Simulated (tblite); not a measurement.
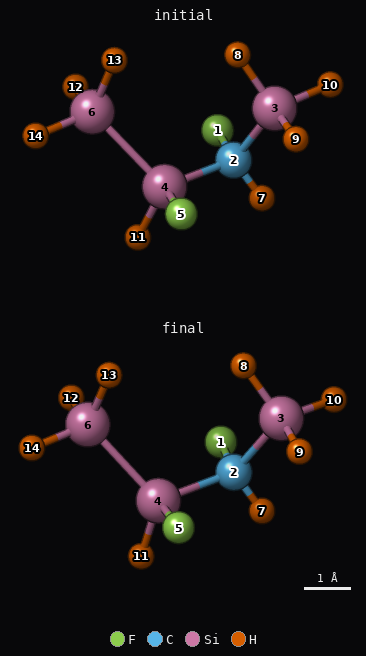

The structure of CH8F2Si3 before (top) and after (bottom) a relaxation, at one scale.

Style: ball-and-stick. Shown at a tilt.

The calculation used tblite 0.8.0, GFN2-xTB geometry optimisation, gas phase. 

> Summarise the run.

Over 50 geometry steps the energy falls by 0.391 eV. The largest move after the best rigid fit is that of Si3, 0.17 Å. By element the largest moves are Si 0.17 Å, H 0.15 Å, F 0.08 Å, C 0.05 Å. Some distances before and after: C2–Si3 1.823 → 1.921 Å, C2–Si4 1.837 → 1.920 Å, Si4–F5 1.589 → 1.626 Å, Si3–H10 1.499 → 1.463 Å. Bond angles that change, for instance: Si6–Si4–H11 107.7° → 119.3°, Si3–C2–Si4 109.5° → 117.6°, C2–Si4–F5 109.8° → 102.4°.

Run time: the GFN2-xTB geometry optimisation behind this (14 atoms in its input) took 0.29 s of wall time on one thread of Arm Neoverse V2, with a peak memory of 0.18 GiB. The host was shared, so the time is rough.
